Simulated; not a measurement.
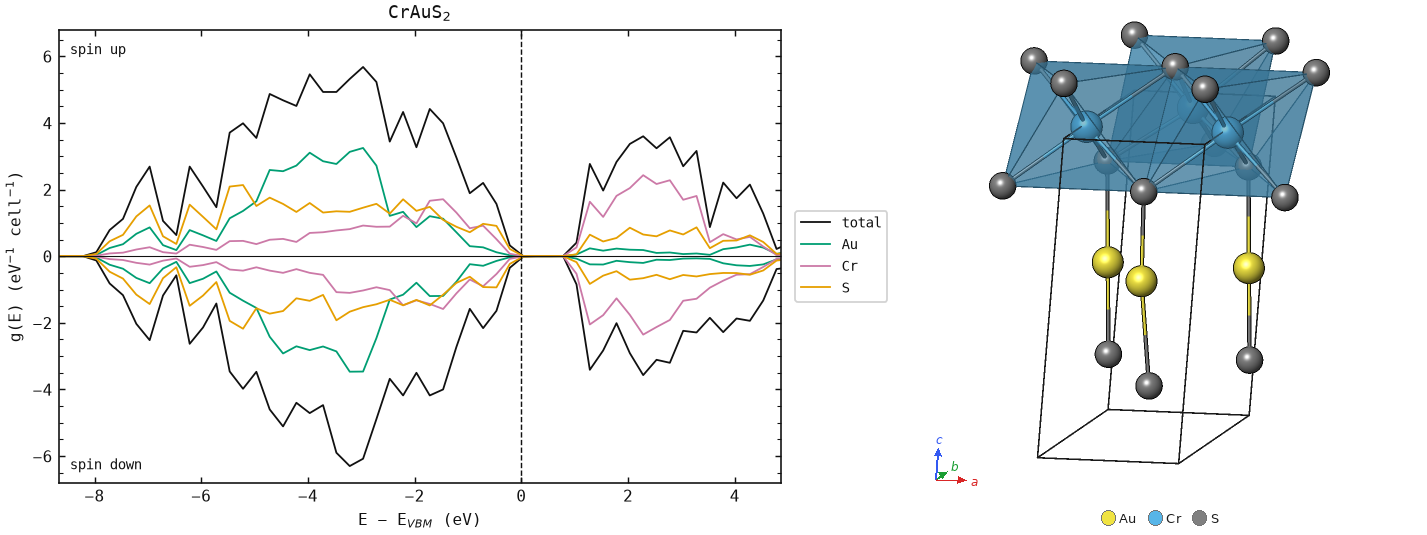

Density of states, beside the structure. Energies are counted from the top of the valence band. The partial curves are projected on Löwdin-orthogonalised atomic shells. Spin-down states are drawn negative.

Calculation on CrAuS₂, space group P1 (No. 1), 8 atoms in the cell, a distorted cell; a = 6.03 Å, b = 3.38 Å, c = 7.45 Å, α = 89.23°, β = 72.57°, γ = 89.18°.

Method: DFT with r2SCAN, PAW plane waves, spin-polarised, 3×5×3 k mesh, 500 eV cutoff, Fermi-Dirac smearing of 0.022 eV.

### Metal or insulator, going by the density of states?

There is a gap; over the k points computed it is 0.87 eV.

### How wide is the upper valence band?

The upper group of valence states starts about 8.0 eV under the valence-band top, with a gap beneath it; it holds about 50 electrons a cell.

### What is the character of the states on either side of the gap?

By projected weight, the top eV of the valence band is S (50 %), Cr (40 %) and Au (10 %); the bottom eV of the conduction band is Cr (65 %) and S (25 %).

The atoms aren't at rest in this cell (largest force 4.2 eV/Å), so the relaxed material can differ. The cell is at 8 GPa in this functional. Spin-orbit coupling is left out, which matters for Au.

The run behind this (8 atoms in its input) took 1.7 min on one thread (processor not recorded). The program was a development build.
